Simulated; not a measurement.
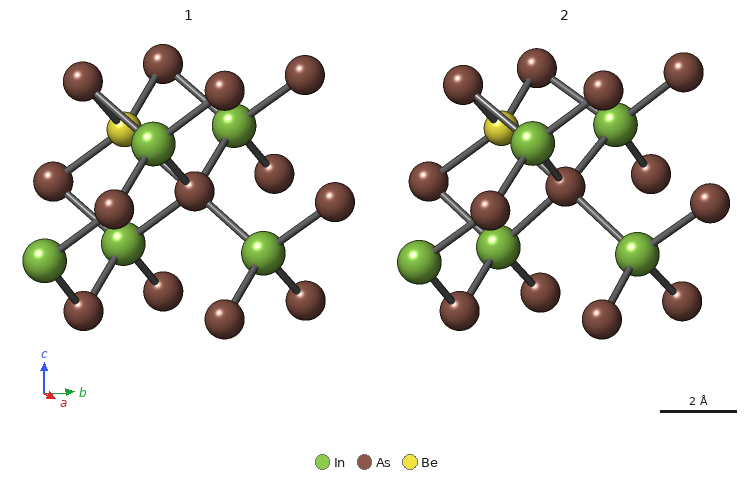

Two geometries of a defect cell of composition In32As32Be, drawn at one scale. One is the start of a relaxation, the other its converged end. A ball-and-stick model of the atoms within 5.0 Å of the atom that moves most (axes of the cell of the calculation (origin shifted)), seen slightly off an axis.

The calculation used an electronic-structure code, DFT, PBEsol, PAW, plane waves. Set-up: plane-wave cutoff 420 eV; k-point mesh 1 × 1 × 1; mesh shifted by (0.25, 0.25, 0.25); collinear spin; atoms relaxed in a fixed cell; force threshold 0.03 eV/Å; at most 80 steps.

Question: Which geometry has the lower energy?

Answer: Structure 2 is the relaxed one. The atoms of the start lie slightly off their symmetric places, so part of the fall in energy undoes that. Over 5 geometry steps the energy falls by 0.690 eV per cell of the calculation. The largest force component goes from 0.79 to 0.013 eV/Å. The atom that moves furthest is an As atom (0.20 Å roughly along [−1 −1 1]). Largest moves by element: As 0.20 Å, In 0.16 Å, Be 0.04 Å. The lattice vectors keep their values. Among the contacts that change: As–Be 2.619 → 2.414 Å, As–In 2.563 → 2.743 Å, As–In 2.697 → 2.628 Å, As–In 2.657 → 2.609 Å. Among the angles between lasting bonds that change: As–In–As 109.6° → 96.8°, As–In–As 109.3° → 96.8°, In–As–In 111.8° → 104.2°. The program noted that the starting moments weren't kept.

Run time: the PBEsol relaxation behind this (65 atoms in its input) needed 8.3 s of wall time on one NVIDIA GB200 GPU, with 8 threads of Arm Neoverse V2. The command was `dft run in.yaml --threads 8 --pin off --max-ram 118750MiB --runs-dir r --events-out ev --progress --plain --backend cuda --devices 0, --max-vram 170GiB`. The host was shared with other jobs. The program was a development build.
